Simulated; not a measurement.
# 1T-MgCl₂ 4 layers: how its atoms lie

1T-MgCl₂ 4 layers; a = 3.624 Å in the plane. The picture shows the structure after relaxing cell and atoms with PBE with D3(BJ) dispersion.

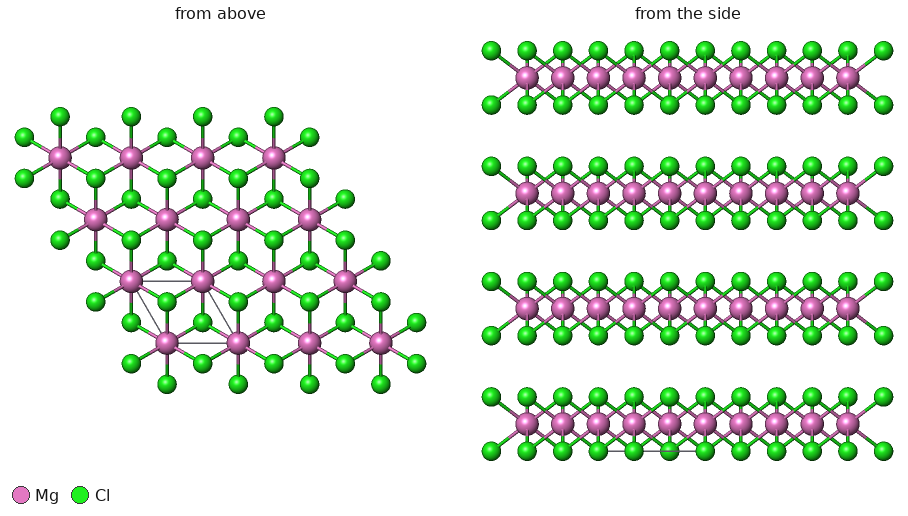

Four layers lie on one another. The gap between them, from the highest nuclei of one to the lowest of the next, measures 3.10 or 3.12 Å, and no bonds cross it. The closest atoms on its two sides are 3.75 Å apart. Each Mg has six Cl neighbours, 2.50–2.51 Å away, at the corners of an octahedron. Seen from above, the upper and lower neighbours of Mg show at different places, turned by about 60°, which tells the octahedron from a prism.

Run time: 6.1 min on 4 threads of Intel Xeon at 2.50GHz (Skylake/Cascade Lake), shared host (cell relaxation, PBE-D3(BJ), MgCl2, 12 atoms, k-mesh 12×12×1, cutoff 420 eV).
